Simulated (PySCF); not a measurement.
**How the numerical set-up moves the result for SrN (quartet)**

The method stays; parts of the set-up, such as the basis or the Hamiltonian, are changed.

Method: method and basis as typed in the scripts; program: PySCF 2.14.0.

## (1) The system as given

SrN (quartet): 2 atoms, charge 0, spin multiplicity 4.

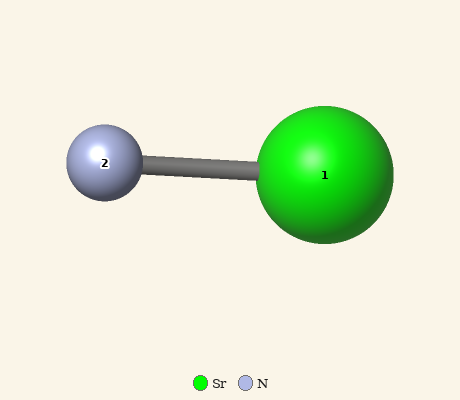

As it starts; strontium green, nitrogen light blue; atoms are numbered from 1 in the order of the file.

## (2) The base run

The input, input.py:

```python
from pyscf import gto, scf

mol = gto.M(
    atom='Sr 0 0 0; N 0 0 2.365',
    basis='crenbl',
    ecp={'Sr': 'crenbl', 'N': 'crenbl'},
    charge=0,
    spin=3,
    verbose=3,
)
mf = scf.UHF(mol)
mf.kernel()
mf.nuc_grad_method().kernel()
mf.dip_moment()
print('orbital energies (hartree):', [e[max(0, n-3):n+3].round(4) for e, n in zip(mf.mo_energy, mol.nelec)])
```

Started as:

```bash
$ OMP_NUM_THREADS=1 python input.py
```

Its log is not repeated here.

In short: E(SCF) = -39.889332 Eh, ⟨S²⟩ = 3.773, μ = 4.68 D, gradient on the second atom -0.0491 Eh/bohr.

The bond length is a typed value, not an optimised one. The quartet is typed in the script; nothing here shows that it is the ground state.

## (3) Def2-svpd

Run 1 changes basis set: crenbl → def2-svpd. The core potential changes with it: totals don't compare.

Edit input.py of step 2 so:

```diff
@@ -4,4 +4,4 @@
     atom='Sr 0 0 0; N 0 0 2.365',
-    basis='crenbl',
-    ecp={'Sr': 'crenbl', 'N': 'crenbl'},
+    basis='def2-svpd',
+    ecp={'Sr': 'def2-svpd'},
     charge=0,
```

Started as:

```bash
$ OMP_NUM_THREADS=1 python input.py
```

Output:

```text
WARN: HOMO 0.0362417499037409 >= LUMO -0.162984064418086

converged SCF energy = -84.6690510438328  <S^2> = 3.7913525  2S+1 = 4.0206231
--------------- UHF gradients ---------------
         x                y                z
0 Sr    -0.0000000000    -0.0000000000    -0.0106121021
1 N     0.0000000000     0.0000000000     0.0106121021
----------------------------------------------
Dipole moment(X, Y, Z, Debye):  0.00000,  0.00000, -3.33000
orbital energies (hartree): [array([-0.4446, -0.3725, -0.1978,  0.0044,  0.0074,  0.0246]), array([-1.0979e+00, -6.9690e-01, -2.6450e-01, -1.0000e-04,  2.4100e-02,
        2.7600e-02])]
```

Run time: 1.7 s. Hardware: 1 thread of Arm Neoverse V1, shared host.

Outcome: E(SCF) = -84.669051 Eh, ⟨S²⟩ = 3.791, μ = 3.33 D, gradient on the second atom 0.0106 Eh/bohr.

The dipole jumps, so this run has probably reached another unrestricted solution.

## (4) Def2-svp

Run 2 changes basis set: crenbl → def2-svp. The core potential changes with it: totals don't compare.

Edit input.py of step 2 so:

```diff
@@ -4,4 +4,4 @@
     atom='Sr 0 0 0; N 0 0 2.365',
-    basis='crenbl',
-    ecp={'Sr': 'crenbl', 'N': 'crenbl'},
+    basis='def2-svp',
+    ecp={'Sr': 'def2-svp'},
     charge=0,
```

Started as:

```bash
$ OMP_NUM_THREADS=1 python input.py
```

Output:

```text
WARN: HOMO 0.0492696779187405 >= LUMO -0.163099718346736

converged SCF energy = -84.6666918479245  <S^2> = 3.7904069  2S+1 = 4.0201527
--------------- UHF gradients ---------------
         x                y                z
0 Sr     0.0000000000    -0.0000000000    -0.0101723527
1 N    -0.0000000000     0.0000000000     0.0101723527
----------------------------------------------
Dipole moment(X, Y, Z, Debye): -0.00000,  0.00000, -3.43671
orbital energies (hartree): [array([-0.4447, -0.3745, -0.1985,  0.0112,  0.0149,  0.0343]), array([-1.1002e+00, -6.9790e-01, -2.6280e-01, -3.0000e-04,  4.5400e-02,
        5.1400e-02])]
```

Wall time 1.4 s (1 thread of Arm Neoverse V1, shared host).

This run: E(SCF) = -84.666692 Eh, ⟨S²⟩ = 3.790, μ = 3.44 D, gradient on the second atom 0.0102 Eh/bohr.

The dipole jumps, so this run has probably reached another unrestricted solution.

## (5) Comparison

```
      run  E(SCF) (hartree)  from base (eV)  SCF dipole (D)  functions
     base        -39.889332               0            4.68         36
def2-svpd        -84.669051  not comparable            3.33         46
 def2-svp        -84.666692  not comparable            3.44         37
```

Wall time on 1 thread of Arm Neoverse V1, shared host, start-up included: base 1.2 s; def2-svpd 1.7 s; def2-svp 1.4 s.

In words: Total energies from different bases, Hamiltonians or methods carry different errors, so properties are taken as differences within one set-up.
